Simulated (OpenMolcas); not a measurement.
# A workflow on [SiH3]− (SMILES [SiH3-])

Wanted: the energy (UHF/STO-3G), then the energy (CASSCF(2,2)/STO-3G), then a single-point energy (CASPT2(2,2)/STO-3G), then the energy (SC-NEVPT2(2,2)/STO-3G), then the energy (MRCI(2,2)/STO-3G) of [SiH3]−. 

Program for the calculation: OpenMolcas 26.06.

## 1. The structure to begin with

[SiH3]−: 4 atoms, total charge -1, spin state singlet. SMILES: `[SiH3-]`. The Si1–H4 distance was set to 2.705 Å, away from the relaxed value. At this shape a bond of the SMILES string is far longer than usual.

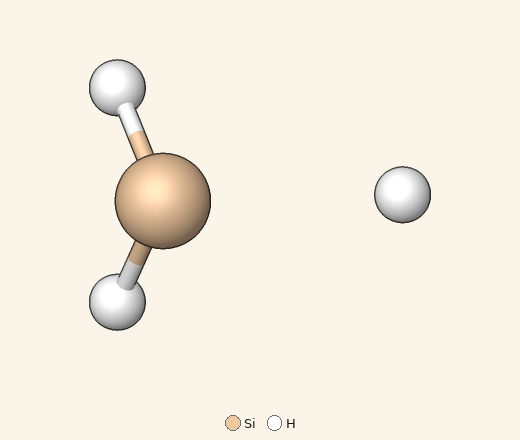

Viewed from a chosen angle; silicon light orange, hydrogen white.

## 2. A single-point energy at UHF/STO-3G (run 1)

The input, mol.xyz:

```xyz
4

Si     1.445324    -0.622874     0.142274
H      1.332224     0.050126     1.529074
H      0.607124    -1.855874     0.549974
H     -0.667800     0.712200    -0.891800
```

The input, step1.input:

```
>>> EXPORT MOLCAS_PRINT=2

&GATEWAY
  BasLib = $CurrDir
  Coord = mol.xyz
  Basis = STO-3G
  Group = NoSym

&SEWARD

&SCF
  UHF
  Charge = -1
  Scramble = 0.25
  PrOrbitals = 1 1
```

The basis set STO-3G is read from a file made from the Basis Set Exchange's data (not shown).

Command:

```console
$ export MOLCAS_MEM=1860
$ pymolcas step1.input > step1.log
```

The log of the run (excerpt; [...] marks lines left out):

```text
--- Start Module: gateway ---
[...]
--- Stop Module: gateway /rc=_RC_ALL_IS_WELL_ ---
--- Start Module: seward ---
[...]
      Basis functions           12
--- Stop Module: seward /rc=_RC_ALL_IS_WELL_ ---
--- Start Module: scf ---
[...]
       Convergence after  17 Iterations
[...]
::    Total SCF energy                               -286.9516344247
[...]
      Total spin, S                                     0.4823109459
[...]
      Total electronic charge=   18.000000
      Total            charge=   -1.000000
[...]
      Dipole Moment (debye):
      Origin of the operator (angstrom)=    1.3457   -0.5977    0.1670
                   X=  2.0380E+00               Y= -8.2020E-01               Z=  8.7721E-02           Total=  2.1986E+00
      Center of Charge (angstrom)
[...]
--- Stop Module: scf /rc=_RC_ALL_IS_WELL_ ---
[...]
```

It took 1.8 s on 1 thread of Arm Neoverse V1, shared host; peak memory 0.37 GiB.

## 3. A single-point energy at CASSCF(2,2)/STO-3G (run 2)

mol.xyz is that of step 2.

The input, step2.inp:

```
* H3Si CASSCF
&GATEWAY
BasLib=$CurrDir
Coord=mol.xyz
Basis=STO-3G
Group=NoSym
&SEWARD
&RASSCF
FileOrb=$CurrDir/step1.UnaOrb
Spin=1
Nactel=2 0 0
Inactive=8
Ras2=2
OrbListing=Nothing
OrbAppear=Compact
```

The basis set STO-3G is read from a file made from the Basis Set Exchange's data (not shown).

Command:

```console
$ export MOLCAS_MEM=1860
$ pymolcas step2.inp > step2.log
```

The log of the run (excerpt; [...] marks lines left out):

```text
--- Start Module: gateway ---
[...]
--- Stop Module: gateway /rc=_RC_ALL_IS_WELL_ ---
--- Start Module: seward ---
[...]
      Basis functions           12
--- Stop Module: seward /rc=_RC_ALL_IS_WELL_ ---
--- Start Module: rasscf ---
[...]
      Number of active orbitals                  2
[...]
      Spin quantum number                      0.0
[...]
      Active orbitals                            2
[...]
      Number of CSFs                             3
[...]
      Number of root(s) required                 1
[...]
      Convergence after 11 iterations
[...]
      printout of CI-coefficients larger than  0.05 for root  1
      energy=    -286.970751
      conf/sym  11     Coeff  Weight
             1  20  -0.93625 0.87657
             3  02   0.35133 0.12343
      Natural orbitals and occupation numbers for root  1
      sym 1:   1.753136   0.246864
      ************************************************************************************************************************
      *                                                    Final results                                                     *
[...]
::    RASSCF root number  1 Total energy:   -286.97075138
[...]
      Total electronic charge=   18.000000
      Total            charge=   -1.000000
[...]
      Dipole Moment (debye):
      Origin of the operator (angstrom)=    1.3457   -0.5977    0.1670
                   X=  2.3165E+00               Y= -1.0309E+00               Z=  2.9159E-01           Total=  2.5523E+00
      Center of Charge (angstrom)
[...]
--- Stop Module: rasscf /rc=_RC_ALL_IS_WELL_ ---
[...]
```

Wall time 1.6 s (1 thread of Arm Neoverse V1, shared host); peak memory 0.37 GiB.

## 4. The energy at CASPT2(2,2)/STO-3G (run 3)

mol.xyz is that of step 3.

The input, step3.input:

```
* H3Si CASPT2
&GATEWAY
BasLib=$CurrDir
Coord=mol.xyz
Basis=STO-3G
Group=NoSym
&SEWARD
&RASSCF
FileOrb=$CurrDir/step2.RasOrb
Spin=1
Nactel=2 0 0
Inactive=8
Ras2=2
OrbListing=Nothing
OrbAppear=Compact
&CASPT2
Imaginary=0.1
Frozen=5
```

The basis set STO-3G is read from a file made from the Basis Set Exchange's data (not shown).

Command:

```console
$ export MOLCAS_MEM=1860
$ pymolcas step3.input > step3.log
```

The log of the run (excerpt; [...] marks lines left out):

```text
--- Start Module: gateway ---
[...]
--- Stop Module: gateway /rc=_RC_ALL_IS_WELL_ ---
[...]
      Basis functions           12
[...]
--- Start Module: rasscf ---
[...]
      Number of active orbitals                  2
[...]
      Spin quantum number                      0.0
[...]
      Active orbitals                            2
[...]
      Number of CSFs                             3
[...]
      Number of root(s) required                 1
[...]
      Convergence after  4 iterations
[...]
      printout of CI-coefficients larger than  0.05 for root  1
      energy=    -286.970751
      conf/sym  11     Coeff  Weight
             1  20  -0.93625 0.87657
             3  02   0.35133 0.12343
      Natural orbitals and occupation numbers for root  1
      sym 1:   1.753135   0.246865
      ************************************************************************************************************************
      *                                                    Final results                                                     *
[...]
::    RASSCF root number  1 Total energy:   -286.97075138
[...]
      Total electronic charge=   18.000000
      Total            charge=   -1.000000
[...]
      Dipole Moment (debye):
      Origin of the operator (angstrom)=    1.3457   -0.5977    0.1670
                   X=  2.3166E+00               Y= -1.0309E+00               Z=  2.9159E-01           Total=  2.5523E+00
      Center of Charge (angstrom)
[...]
--- Stop Module: rasscf /rc=_RC_ALL_IS_WELL_ ---
--- Start Module: caspt2 ---
[...]
 ###    WARNING: User changed nr of frozen orbitals.                         ###
 ###############################################################################
[...]
      E2 (Variational):          -0.0296749367
      Total energy:            -287.0004263156
[...]
      Reference weight:           0.98283
[...]
::    CASPT2 Root  1     Total energy:   -287.00042632
[...]
--- Stop Module: caspt2 /rc=_RC_ALL_IS_WELL_ ---
[...]
```

Run time: 1.6 s. Hardware: 1 thread of Arm Neoverse V1, shared host; peak memory 0.37 GiB.

## 5. A single-point energy at SC-NEVPT2(2,2)/STO-3G (run 4)

mol.xyz is that of step 4.

The input, step4.input:

```
>>> EXPORT MOLCAS_PRINT=2
&GATEWAY
BASLIB=$CurrDir
COORD=mol.xyz
BASIS=STO-3G
GROUP=NoSym
&SEWARD
&RASSCF
FILEORB=$CurrDir/step2.RasOrb
SPIN=1
NACTEL=2 0 0
INACTIVE=8
RAS2=2
ORBLISTING=Nothing
ORBAPPEAR=Compact
&CASPT2
SC-NEVPT2
FROZEN=5
```

The basis set STO-3G is read from a file made from the Basis Set Exchange's data (not shown).

Command:

```console
$ export MOLCAS_MEM=1860
$ pymolcas step4.input > step4.log
```

The log of the run (excerpt; [...] marks lines left out):

```text
--- Start Module: gateway ---
[...]
--- Stop Module: gateway /rc=_RC_ALL_IS_WELL_ ---
[...]
      Basis functions           12
[...]
--- Start Module: rasscf ---
[...]
      Number of active orbitals                  2
[...]
      Spin quantum number                      0.0
[...]
      Active orbitals                            2
[...]
      Number of CSFs                             3
[...]
      Number of root(s) required                 1
[...]
      Convergence after  4 iterations
[...]
      printout of CI-coefficients larger than  0.05 for root  1
      energy=    -286.970751
      conf/sym  11     Coeff  Weight
             1  20  -0.93625 0.87657
             3  02   0.35133 0.12343
      Natural orbitals and occupation numbers for root  1
      sym 1:   1.753135   0.246865
      ************************************************************************************************************************
      *                                                    Final results                                                     *
[...]
::    RASSCF root number  1 Total energy:   -286.97075138
[...]
      Total electronic charge=   18.000000
      Total            charge=   -1.000000
[...]
      Dipole Moment (debye):
      Origin of the operator (angstrom)=    1.3457   -0.5977    0.1670
                   X=  2.3166E+00               Y= -1.0309E+00               Z=  2.9159E-01           Total=  2.5523E+00
      Center of Charge (angstrom)
[...]
--- Stop Module: rasscf /rc=_RC_ALL_IS_WELL_ ---
--- Start Module: caspt2 ---
[...]
 ###    WARNING: User changed nr of frozen orbitals.                         ###
 ###############################################################################
[...]
      E2 (Variational):          -0.0295916873
[...]
      E2 (Variational):          -0.0295742682
      Total energy:            -287.0003256471
[...]
      Reference weight:           0.98291
[...]
::    SC-NEVPT2 Root  1     Total energy:   -287.00032565
[...]
--- Stop Module: caspt2 /rc=_RC_ALL_IS_WELL_ ---
[...]
```

Wall time 1.6 s (1 thread of Arm Neoverse V1, shared host); peak memory 0.37 GiB.

## 6. A single-point energy at MRCI(2,2)/STO-3G (run 5)

mol.xyz is that of step 5.

The input, step5.input:

```
&gateway
baslib=$CurrDir
coord=mol.xyz
basis=STO-3G
group=NoSym
&seward
&rasscf
fileorb=$CurrDir/step2.RasOrb
spin=1
nactel=2 0 0
inactive=8
ras2=2
orblisting=Nothing
orbappear=Compact
&motra
lumorb
frozen=5
&guga
electrons=8
spin=1
inactive=3
active=2
ciall=1
&mrci
sdci
```

The basis set STO-3G is read from a file made from the Basis Set Exchange's data (not shown).

Command:

```console
$ export MOLCAS_MEM=1860
$ pymolcas step5.input > step5.log
```

The log of the run (excerpt; [...] marks lines left out):

```text
--- Start Module: gateway ---
[...]
--- Stop Module: gateway /rc=_RC_ALL_IS_WELL_ ---
[...]
      Basis functions           12
[...]
      Number of active orbitals                  2
[...]
      Spin quantum number                      0.0
[...]
      Active orbitals                            2
[...]
      Number of CSFs                             3
[...]
      Number of root(s) required                 1
[...]
      Convergence after  4 iterations
[...]
      printout of CI-coefficients larger than  0.05 for root  1
      energy=    -286.970751
      conf/sym  11     Coeff  Weight
             1  20  -0.93625 0.87657
             3  02   0.35133 0.12343
      Natural orbitals and occupation numbers for root  1
      sym 1:   1.753135   0.246865
      ************************************************************************************************************************
      *                                                    Final results                                                     *
[...]
::    RASSCF root number  1 Total energy:   -286.97075138
[...]
      Dipole Moment (debye):
      Origin of the operator (angstrom)=    1.3457   -0.5977    0.1670
                   X=  2.3166E+00               Y= -1.0309E+00               Z=  2.9159E-01           Total=  2.5523E+00
      Center of Charge (angstrom)
[...]
      *** WARNING: Default frozen orbitals is overwritten by user input.
      *** Default values:   2
[...]
--- Start Module: guga ---
[...]
--- Stop Module: guga /rc=_RC_ALL_IS_WELL_ ---
--- Start Module: mrci ---
[...]
       (But an ACPF correction will be computed)
       USE THE DEFAULT ACPF G-VALUE GFAC=  0.25000000000000000
[...]
                      CI ENERGY:  -287.01388468
[...]
                ACPF CORRECTION:    -0.00123365
[...]
      Total electronic charge=   18.000000
      Total            charge=   -1.000000
[...]
     ACPF CORRECTION:     -0.00123365
[...]
  CI State   1     Total energy:   -287.01388468     QDav:     -0.00166070     QACPF:     -0.00123365
[...]
--- Stop Module: mrci /rc=_RC_ALL_IS_WELL_ ---
[...]
```

It took 1.7 s on 1 thread of Arm Neoverse V1, shared host; peak memory 0.37 GiB.

## 7. What came out

```
                                                                quantity          value
                                         run 1, UHF/STO-3G: total energy  -286.95163 Eh
                                          run 1, UHF/STO-3G: HOMO energy        4.34 eV
                                          run 1, UHF/STO-3G: LUMO energy       14.21 eV
run 1, UHF/STO-3G: HOMO–LUMO gap (to an unbound level, set by the basis)        9.87 eV
                                                 run 1, UHF/STO-3G: ⟨S²⟩          0.715
                                 run 2, CASSCF(2,2)/STO-3G: total energy  -286.97075 Eh
                                 run 3, CASPT2(2,2)/STO-3G: total energy  -287.00043 Eh
                              run 4, SC-NEVPT2(2,2)/STO-3G: total energy  -287.00033 Eh
                                   run 5, MRCI(2,2)/STO-3G: total energy  -287.01388 Eh
```

⟨S²⟩ (run 1, UHF/STO-3G) is 0.71 where a pure singlet has 0.00: the reference is spin-contaminated. The HOMO (run 1, UHF/STO-3G) lies at positive energy, 4.34 eV: the electron is unbound at this level or held by a compact basis; values depend on the basis.
